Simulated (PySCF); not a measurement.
## NMR shielding calculation, with input and output: CH9ClGe3

System: CH9ClGe3, SMILES Cl[C]([GeH3])([GeH3])[GeH3].
Method: GIAO PBE0/pcSseg-1 NMR shielding, non-relativistic, gas phase (PySCF 2.14.0).

The geometry comes from this level: GFN2-xTB. Figures and captions count atoms from 1; the log counts them from 0 in places.

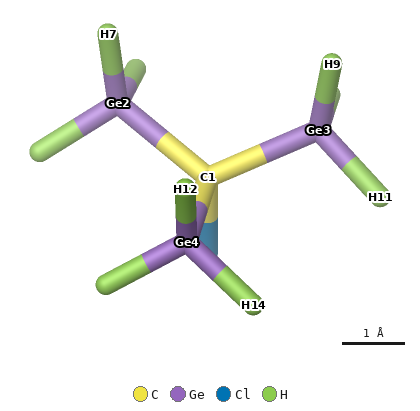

*The structure as given in the input (stick view, seen at a tilt; atoms are numbered from 1 in the order of the input). Sticks mark near contacts.*

Bond lengths as drawn: C–Cl 1.81 Å, C–Ge 1.96 Å and Ge–H 1.50 Å.

### The input
```
{"job": {"kind": "nmr", "xc": "PBE0", "basis": "pcSseg-1"}, "charge": 0, "multiplicity": 1}
C      0.052030     0.024144    -0.315917
Ge     0.035056     1.894843     0.282195
Ge     1.587583    -1.033395     0.300562
Ge    -1.681541    -0.891145    -0.195396
Cl     0.328671     0.160712    -2.094401
H     -1.062702     2.615888    -0.434513
H     -0.182611     2.007576     1.761837
H      1.342599     2.527659    -0.075072
H      1.550350    -1.264905     1.781780
H      2.846524    -0.307487    -0.055140
H      1.574126    -2.352238    -0.405901
H     -2.100049    -1.109692     1.228172
H     -2.713362    -0.059237    -0.889143
H     -1.576675    -2.212724    -0.889064
```

The first line tells a small driver script what to run in PySCF; the rest is the geometry in Å.

Machine: 1 CPU thread, shared host.

Launch command:
```bash
OMP_NUM_THREADS=1 python <driver script> task.json out
```

### Output
```
coarse grid: 55992 points
cycle   1  E = -6732.9065149887  dE = -1.712e+00  |g| = 1.434e+00  |ddm| = 3.782e+00
cycle   2  E = -6732.8771390382  dE =  2.938e-02  |g| = 1.383e+00  |ddm| = 1.274e+00
cycle   3  E = -6733.0161117172  dE = -1.390e-01  |g| = 1.204e-01  |ddm| = 8.088e-01
cycle   4  E = -6733.0175810239  dE = -1.469e-03  |g| = 2.070e-02  |ddm| = 1.060e-01
cycle   5  E = -6733.0176959971  dE = -1.150e-04  |g| = 6.643e-03  |ddm| = 2.982e-02
cycle   6  E = -6733.0177053117  dE = -9.315e-06  |g| = 2.546e-03  |ddm| = 7.520e-03
final grid: 110416 points
cycle   7  E = -6733.0176816915  dE =  2.954e-06  |g| = 4.217e-03  |ddm| = 6.945e-03
cycle   8  E = -6733.0176716969  dE =  9.995e-06  |g| = 7.456e-03  |ddm| = 1.120e-02
cycle   9  E = -6733.0176863983  dE = -1.470e-05  |g| = 3.662e-04  |ddm| = 7.113e-03
cycle  10  E = -6733.0176864382  dE = -3.986e-08  |g| = 3.435e-05  |ddm| = 4.667e-04
cycle  11  E = -6733.0176864383  dE = -1.164e-10  |g| = 4.457e-06  |ddm| = 2.661e-05
```

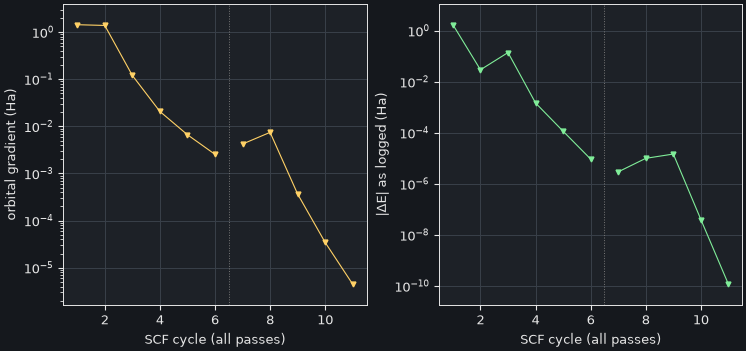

*Convergence of the self-consistent field: orbital gradient and size of the energy change against the SCF cycle. The dotted line marks the change from a coarse to the final integration grid.*

The first 6 cycles use a coarse grid, the final grid takes over at cycle 7, and the field converges after 11 cycles in all.

```
converged SCF energy = -6733.0176864383

GIAO shielding tensors (ppm)
atom      isotropic    diamagn.    paramagn.     s11        s22        s33       span
  0 C      165.597     256.113     -90.516    139.159    139.292    218.339     79.180
  1 Ge    1506.623    2754.847   -1248.225   1387.836   1451.394   1680.637    292.801
  2 Ge    1506.926    2754.831   -1247.905   1389.139   1451.047   1680.592    291.453
  3 Ge    1506.430    2754.867   -1248.436   1387.127   1451.694   1680.470    293.343
  4 Cl     802.865    1149.004    -346.139    682.842    683.987   1041.766    358.923
  5 H       27.732      29.330      -1.598     20.500     23.686     39.008     18.508
  6 H       27.578      29.124      -1.546     20.365     22.480     39.889     19.524
  7 H       27.730      29.322      -1.592     20.506     23.639     39.044     18.538
  8 H       27.580      29.118      -1.538     20.364     22.480     39.895     19.531
  9 H       27.728      29.313      -1.584     20.503     23.645     39.037     18.534
 10 H       27.731      29.321      -1.590     20.501     23.677     39.015     18.514
 11 H       27.580      29.134      -1.554     20.374     22.484     39.883     19.508
 12 H       27.734      29.335      -1.601     20.499     23.678     39.025     18.526
 13 H       27.728      29.324      -1.597     20.503     23.654     39.026     18.523
```

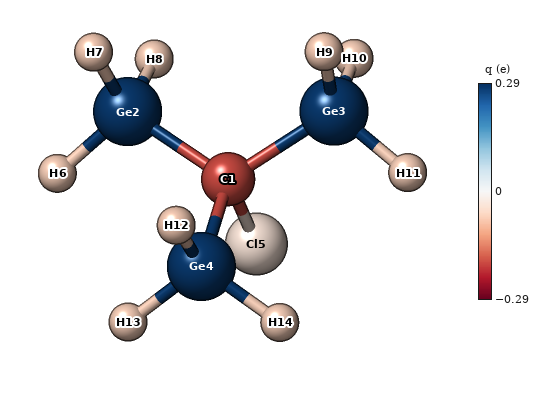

*Hirshfeld charges, as the colour of each atom (ball-and-stick view, seen at a tilt; atoms are numbered from 1 in the order of the input).*

By element: C −0.19, Ge +0.28, Cl −0.03 and H −0.07 e.

### Key numbers

```tsv
quantity	value
outcome	converged
total energy	−6733.017686 hartree
HOMO	−7.99 eV
LUMO	−0.34 eV
dipole moment	1.33 D
isotropic shielding, C	165.6 ppm
isotropic shielding, Ge	1506.4 to 1506.9 ppm
isotropic shielding, Cl	802.9 ppm
isotropic shielding, H	27.6 to 27.7 ppm
wall time	1.8 min
peak memory	0.97 GiB
```

### Notes

Spin–orbit coupling is left out, which matters for the heavy atoms.

Hardware: one thread of Intel Xeon at 2.5 GHz. The machine was shared with other jobs.
